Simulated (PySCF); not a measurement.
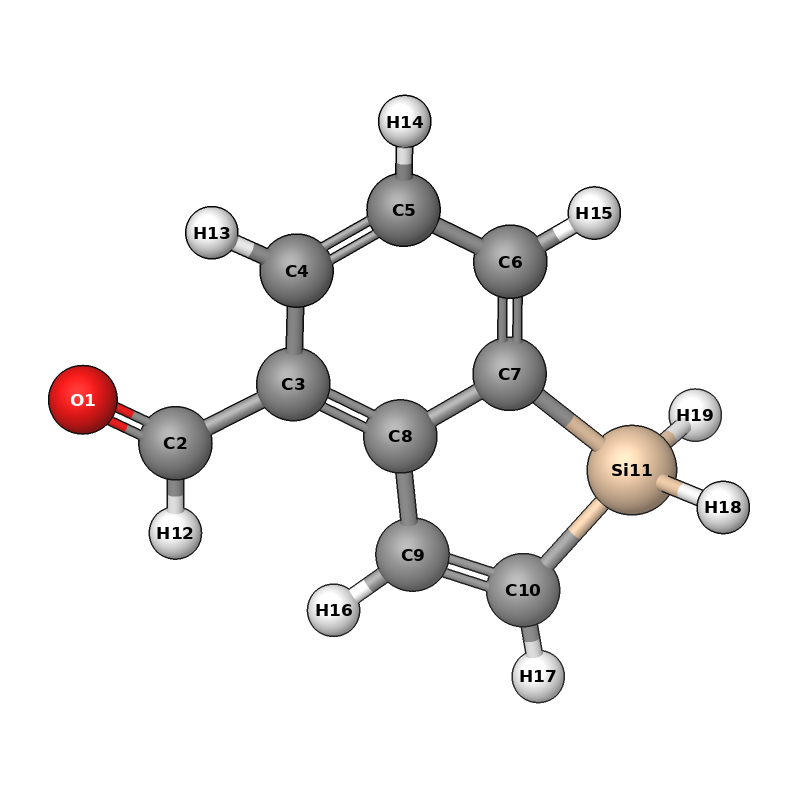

The computed structure is the end point of a PBE0-D3(BJ)/def2-SVP optimisation. No frequency run is at hand to confirm it as a minimum. Method: B3LYP/pcJ-1 indirect spin-spin coupling, non-relativistic, gas phase (PySCF 2.14.0). Isotopes: 13C, 1H, 17O, 29Si.

Give the spin–spin coupling constants of these pairs, with the number of bonds between them: C10/Si11, C3/Si11, C5/Si11, Si11/H15.

| pair | bonds apart | J (Hz) |
| --- | --- | --- |
| C10, Si11 | 1 | −65.6 |
| C3, Si11 | 3 | −4.8 |
| C5, Si11 | 3 | −5.3 |
| Si11, H15 | 3 | −5.4 |

Timing: the B3LYP/pcJ-1 indirect spin-spin coupling run behind this (19 atoms in its input) took 5.1 min (wall time) on one thread of Arm Neoverse N1, with a peak memory of 2 GiB. The host was shared, so the time is rough.
